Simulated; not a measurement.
# AlH5OSiSn: rigid scan of one bond length in Python

How does the energy of AlH5OSiSn change as one bond is stretched? A script is to give a rigid scan of one bond length; the system is AlH5OSiSn.

Computed with the Python package of the program. Level of theory: MP2/def2-SVP.

### Step 1. Starting point

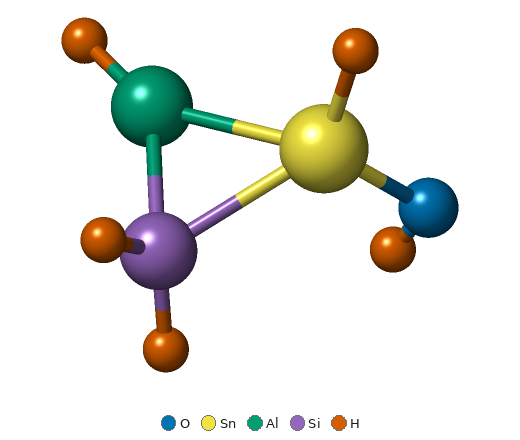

The structure that the script starts from, seen from a chosen angle (oxygen blue, tin yellow, aluminium teal, silicon purple, hydrogen orange).

The script holds or builds the structure itself.

### Step 2. The code

Input file alh5osisn.py:

```python
'''Potential curve of AlH5OSiSn along one bond.'''

import dft
import numpy as np

GEOMETRY = '''
O    -2.09670   -0.86620    1.16110
Sn   -1.22290   -0.03480   -0.41480
Al    0.87630    1.43690    0.38950
Si    1.22400   -0.66020   -0.63870
H    -1.41140   -1.10360    1.73940
H    -2.16610    0.76840   -1.66150
H     1.55770    2.73300    1.10410
H     1.63210   -1.72490    0.26280
H     1.69540   -0.59490   -1.95880
'''

alh5osisn = dft.Crystal.molecule()
for line in GEOMETRY.strip().splitlines():
    symbol, *xyz = line.split()
    alh5osisn = alh5osisn.atom(symbol, [float(v) for v in xyz])

symbols = [site.symbol for site in alh5osisn.cartesian_sites]
start = np.array([site.position_ang for site in alh5osisn.cartesian_sites])
axis = (start[8] - start[3]) / np.linalg.norm(start[8] - start[3])
moving = [8]
lengths, energies = [1.235, 1.291, 1.347, 1.403, 1.459, 1.516, 1.572, 1.656], []
for length in lengths:
    xyz = start.copy()
    xyz[moving] += (length - np.linalg.norm(start[8] - start[3])) * axis
    point = dft.Crystal.molecule()
    for symbol, place in zip(symbols, xyz):
        point = point.atom(symbol, place.tolist())
    base = point.calculation().basis(gaussian='def2-SVP').correlation('MP2')
    report = base.run().report
    energies.append(report['free_energy_ev'])
    print(f'r = {length:6.3f} A  E = {energies[-1]:.5f} eV  <S^2> = {abs(report["mean_field"]["state"]["spin_squared"]):.3f}')

# quartic fit about the minimum
fit = np.polynomial.Polynomial.fit(lengths, np.array(energies) - min(energies), 4).convert()
roots = [r.real for r in fit.deriv().roots() if abs(r.imag) < 1e-9 and fit.deriv(2)(r.real) > 0]
r_e = min(roots, key=lambda r: abs(r - lengths[int(np.argmin(energies))]))
print(f'minimum of the fit at {r_e:.4f} A, force constant {fit.deriv(2)(r_e):.2f} eV/A^2')
```

### Step 3. The run

The run is started by

```console
> python alh5osisn.py
```

The program printed:

```text
r =  1.235 A  E = -22369.98917 eV  <S^2> = 0.000
r =  1.291 A  E = -22370.37673 eV  <S^2> = 0.000
r =  1.347 A  E = -22370.63282 eV  <S^2> = 0.000
r =  1.403 A  E = -22370.78411 eV  <S^2> = 0.000
r =  1.459 A  E = -22370.85232 eV  <S^2> = 0.000
r =  1.516 A  E = -22370.85472 eV  <S^2> = 0.000
r =  1.572 A  E = -22370.80583 eV  <S^2> = 0.000
r =  1.656 A  E = -22370.66229 eV  <S^2> = 0.000
minimum of the fit at 1.4891 A, force constant 18.01 eV/A^2
```

Run time: 21 s. Hardware: 1 thread of Arm Neoverse V2, shared host; peak memory 0.27 GiB.

### Step 4. The engine's runs

From the records of these 8 runs:

```csv
run,distance (Å),energy from run 6 (eV),iterations in all,CPU time (s)
1,1.24,0.8656,17,2.6
2,1.29,0.4780,17,2.6
3,1.35,0.2219,17,2.6
4,1.40,0.0706,17,2.6
5,1.46,0.0024,17,2.7
6,1.52,0.0000,17,2.7
7,1.57,0.0489,17,2.7
8,1.66,0.1924,14,2.4
```

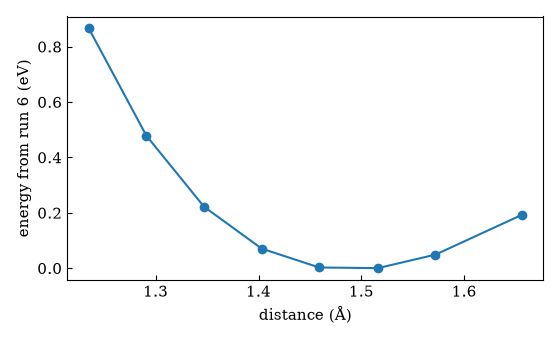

Energy against distance; lines join the points.

### Step 5. Results

| quantity | value |
| --- | --- |
| bond length at the fit's minimum | 1.4891 Å |
| runs compared | 8 |
| range of energy | 0.866 eV |
| lowest point, distance (Å) | 1.52 |

What this shows: The lowest point, at 1.52, lies inside the range. The ends stand 0.866 and 0.192 eV above it. The distance scanned is the script's pair 3, 8. The rest of the molecule is held rigid at a force-field or estimated start geometry, and the basis set is modest; single-reference methods fail as a bond breaks. def2 sets replace the cores of elements past krypton by effective core potentials. The orbitals are restricted, so S² is zero by construction.
